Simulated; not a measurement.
# Electron bands of 1T-PtSSe monolayer

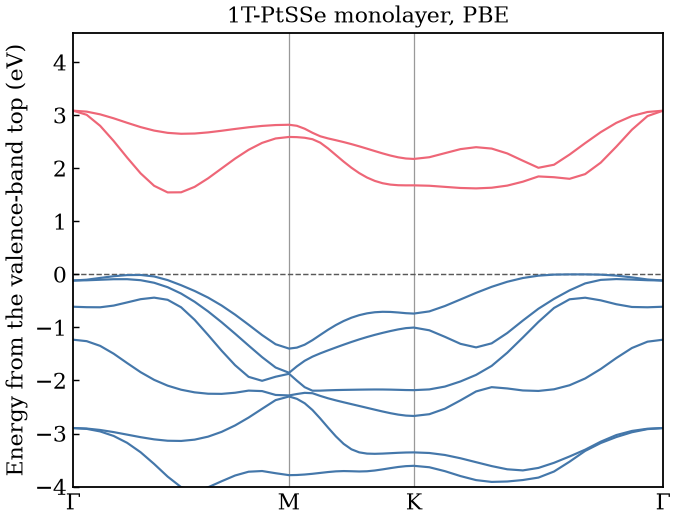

1T-PtSSe monolayer, a = 3.622 Å in the plane. The plot shows bands taken from a PBE calculation by the program (a plane-wave cutoff of 420 eV and 18 × 18 × 1 k-points). Zero is the top of the valence band.

On the lines shown, the highest filled state is between Γ and K (about 38 % of the way from Γ), the lowest empty one between Γ and M (about 44 % of the way from Γ). That makes an indirect gap of 1.55 eV. Vertical transitions start at 1.65 eV, between Γ and M (about 44 % of the way from Γ). Another maximum, between Γ and M (about 31 % of the way from Γ), lies only 11 meV lower. Gaps from PBE tend to fall short of measured ones, often by a third or more. Spin–orbit coupling is left out.

```
point  highest filled (eV)  lowest empty (eV)  difference (eV)
    Γ                −0.12               3.09             3.20
    M                −1.40               2.59             3.99
    K                −0.74               1.68             2.42
```

The run (SCF, bands and DOS, PBE-D3(BJ), PtSeS, 3 atoms, k-mesh 18×18×1, cutoff 420 eV) took 42 s on 2 threads of Intel Xeon at 2.50GHz (Skylake/Cascade Lake), shared host.
